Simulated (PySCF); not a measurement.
Excited-state calculation, with input and output: C20H17GeP

- system: C20H17GeP, SMILES [CH3][Ge]1([CH3])[CH]=Cc2ccc3c4c2[C]1=CP(c1ccccc1)C4=C3
- method: TDDFT B3LYP/def2-SVP, vertical, gas phase, core orbitals frozen in the response, virtual orbitals cut by energy (PySCF 2.14.0)

The geometry comes from this level: GFN2-xTB.

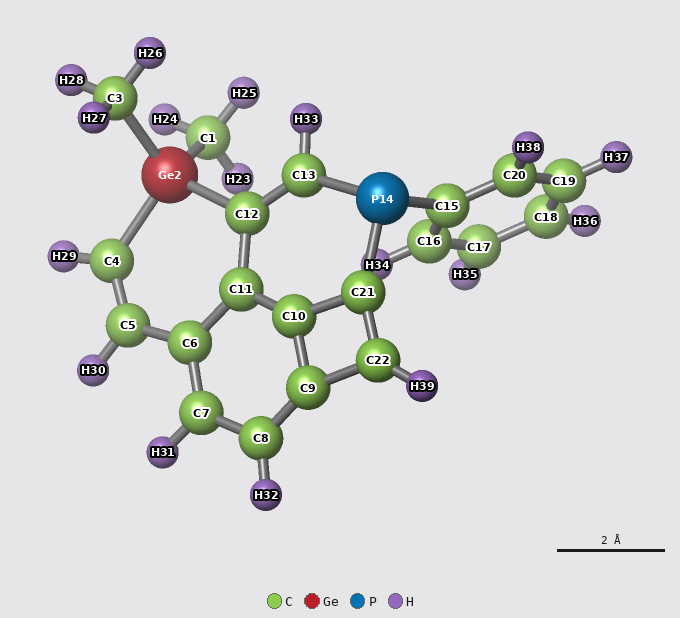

**Figure 1.** The input geometry (ball-and-stick view, seen at a tilt; atoms are numbered from 1 in the order of the input). Sticks mark near contacts. Bond lengths as drawn: C–C 1.34 to 1.52 Å, C–Ge 1.96 to 1.99 Å, C–H 1.07 to 1.09 Å and C–P 1.80 to 1.85 Å.

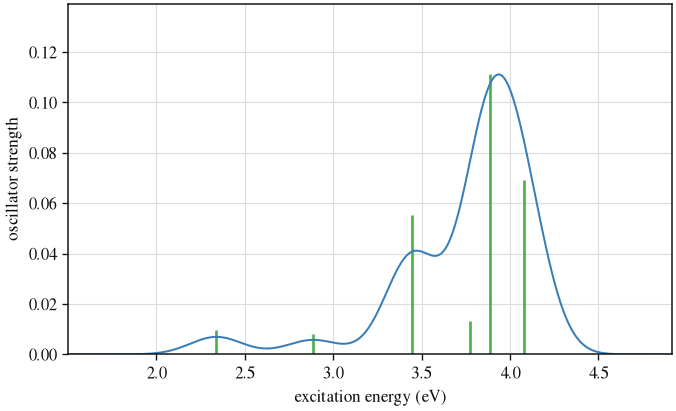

**Figure 2.** Computed excitations as sticks (degenerate states added up, dark ones marked on the axis), with a Gaussian envelope of 0.35 eV full width at half maximum, scaled to the tallest. Of the 6 states the lowest lies at 2.34 eV (f = 0.010); the strongest line is at 3.89 eV, or 319 nm (f = 0.111).

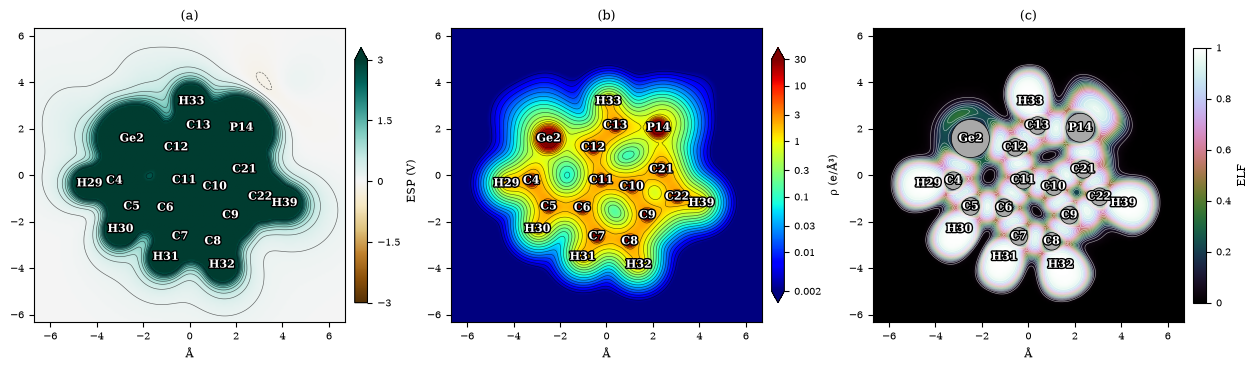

**Figure 3.** (a) molecular electrostatic potential; (b) electron density; (c) electron localisation function on the plane of atoms C13, P14 and C21. Grey discs, where drawn, cover atomic cores. Atoms in the plane: Ge, C, P and H. C–Ge (1.96 Å): ρ is about 0.88 e/Å³ halfway; the ELF peaks at about 0.95 in the valence shell of C, 0.7 Å from its nucleus, and is about 0.70 at the midpoint. The potential has no marked negative region in this plane.

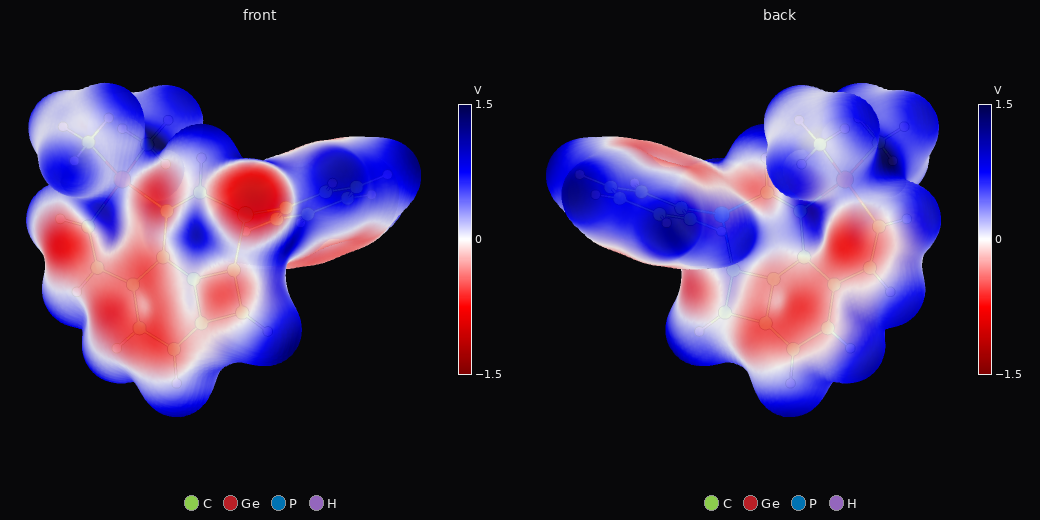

**Figure 4.** The electrostatic potential painted on the density surface at 0.004 e/bohr³, seen at a tilt and from behind; red is negative and blue positive. Its dipole moment is 1.50 D.

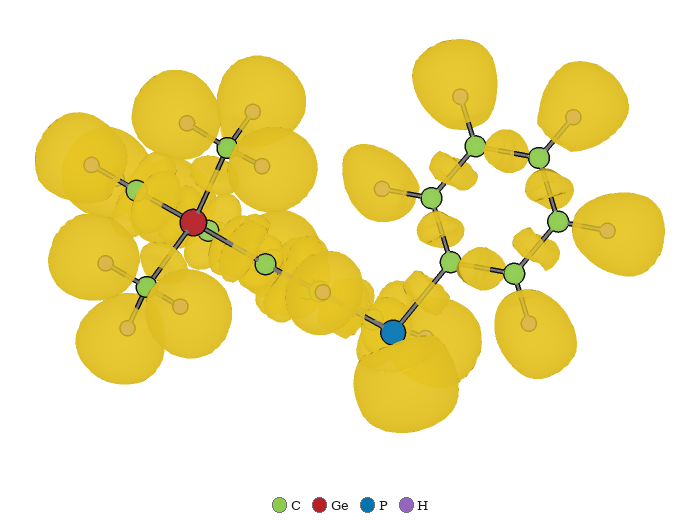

**Figure 5.** Isosurface of the ELF at 0.8 (yellow), seen from the side. Core shells and regions of very low density are left out. Values along the shortest contacts: C–C (1.34 Å): the ELF peaks at about 0.95 between the atoms (a multiple bond by its length, whose ELF region spreads away from the axis). C–P (1.80 Å): the ELF peaks at about 0.95 between the atoms (a shared electron pair).

These pictures come from the run below.

Input file
```
{"job": {"kind": "uv", "basis": "def2-SVP", "grid": 1, "kgrid": 0, "vcut": 1.5, "nstates": 6, "ntriplets": 2, "tda": false, "delta": ["ip_vertical"], "pop": true, "xc": "B3LYP"}, "charge": 0, "multiplicity": 1}
C     -2.258954    -2.345360    -1.498925
Ge    -2.697526    -0.533301    -0.803948
C     -3.928977     0.381921    -2.067305
C     -3.439719    -0.623708     1.005089
C     -2.858868    -0.082384     2.082414
C     -1.610437     0.649548     2.100213
C     -1.100636     1.099343     3.309229
C      0.134483     1.788352     3.490376
C      0.826318     2.056707     2.352295
C      0.267780     1.617283     1.136335
C     -0.852112     0.912271     0.902959
C     -1.059546     0.509740    -0.480461
C     -0.147227     0.798398    -1.427490
P      1.445107     1.732146    -1.380060
C      2.561174     0.259493    -1.388896
C      2.296883    -0.841656    -0.581316
C      3.152272    -1.927003    -0.593485
C      4.273486    -1.922834    -1.408355
C      4.535288    -0.830289    -2.217268
C      3.681429     0.259487    -2.208590
C      1.470184     2.048810     0.392896
C      2.032375     2.508235     1.544987
H     -1.592743    -2.867829    -0.819335
H     -3.161904    -2.936727    -1.617110
H     -1.770959    -2.270844    -2.466243
H     -3.460968     0.482355    -3.041955
H     -4.184555     1.372405    -1.704690
H     -4.844599    -0.189695    -2.184520
H     -4.374221    -1.150251     1.151004
H     -3.334012    -0.189338     3.054215
H     -1.675376     0.889764     4.202400
H      0.458720     2.049718     4.487443
H     -0.347332     0.465002    -2.442656
H      1.421095    -0.848733     0.053135
H      2.943934    -2.780104     0.036241
H      4.941354    -2.772144    -1.412986
H      5.405861    -0.826350    -2.856998
H      3.879644     1.114893    -2.839426
H      2.968131     2.963131     1.806463
```

The first line tells a small driver script what to run in PySCF; the rest is the geometry in Å.

Launch command:
```bash
OMP_NUM_THREADS=1 python <driver script> task.json out
```

Output
```
start: PBE on a coarse grid of 145154 points
cycle   1  E = -3187.9577870333  dE =  2.620e+00  |g| = 1.031e+00  |ddm| = 8.514e+00
cycle   2  E = -3187.6420210958  dE =  3.158e-01  |g| = 1.526e+00  |ddm| = 3.127e+00
cycle   3  E = -3188.1903868570  dE = -5.484e-01  |g| = 2.919e-01  |ddm| = 2.313e+00
cycle   4  E = -3188.2104204993  dE = -2.003e-02  |g| = 1.535e-01  |ddm| = 6.342e-01
cycle   5  E = -3188.2165141116  dE = -6.094e-03  |g| = 5.687e-02  |ddm| = 2.661e-01
cycle   6  E = -3188.2172278704  dE = -7.138e-04  |g| = 3.087e-02  |ddm| = 1.217e-01
cycle   7  E = -3188.2174980859  dE = -2.702e-04  |g| = 1.040e-02  |ddm| = 5.291e-02
cycle   8  E = -3188.2175218965  dE = -2.381e-05  |g| = 4.427e-03  |ddm| = 1.902e-02
final grid: 145154 points
cycle   9  E = -3189.7343621429  dE = -8.567e-03  |g| = 4.890e-02  |ddm| = 4.969e-01
cycle  10  E = -3189.7342796091  dE =  8.253e-05  |g| = 5.130e-02  |ddm| = 1.242e-01
cycle  11  E = -3189.7346074684  dE = -3.279e-04  |g| = 2.017e-02  |ddm| = 7.029e-02
cycle  12  E = -3189.7347244519  dE = -1.170e-04  |g| = 3.272e-03  |ddm| = 3.017e-02
cycle  13  E = -3189.7347274554  dE = -3.004e-06  |g| = 2.048e-03  |ddm| = 6.728e-03
cycle  14  E = -3189.7347274305  dE =  2.496e-08  |g| = 5.819e-04  |ddm| = 3.204e-03
cycle  15  E = -3189.7347276949  dE = -2.644e-07  |g| = 1.838e-04  |ddm| = 1.103e-03
cycle  16  E = -3189.7347261515  dE =  1.543e-06  |g| = 9.862e-05  |ddm| = 4.053e-04
converged SCF energy = -3189.7347261515
Vertical ionisation energy (delta-SCF) = 6.5999 eV   <S^2> = 0.761

Static polarisability (au): isotropic 264.617, principal 189.687 279.402 324.763

Singlet excitations
state   eV       nm        f      main configurations
  1   2.3394    530.0   0.00982   H->L 0.98
  2   2.8853    429.7   0.00808   H->L+1 0.79, H-1->L 0.20
  3   3.4461    359.8   0.05543   H-1->L 0.72, H->L+1 0.17
  4   3.7761    328.3   0.01306   H->L+2 0.92
  5   3.8890    318.8   0.11110   H-1->L+1 0.89
  6   4.0764    304.2   0.06935   H-2->L 0.80

Triplet excitations (Tamm-Dancoff, eV): 1.4456 2.3166
```

Summary

| quantity | value |
| --- | --- |
| outcome | converged |
| total energy | −3189.734726 hartree |
| HOMO | −5.12 eV |
| LUMO | −2.05 eV |
| dipole moment | 1.50 D |
| mean polarisability | 264.62 a.u. |
| vertical ionisation energy | 6.60 eV |
| lowest singlet excitation | 2.34 eV |
| hardware | 1 CPU thread, shared host |
| wall time | 5 min |
| peak memory | 0.74 GiB |

Remarks

Spin–orbit coupling is left out, which matters for the heavy atoms.

Hardware: one thread of Arm Neoverse V1. The machine was shared with other jobs.
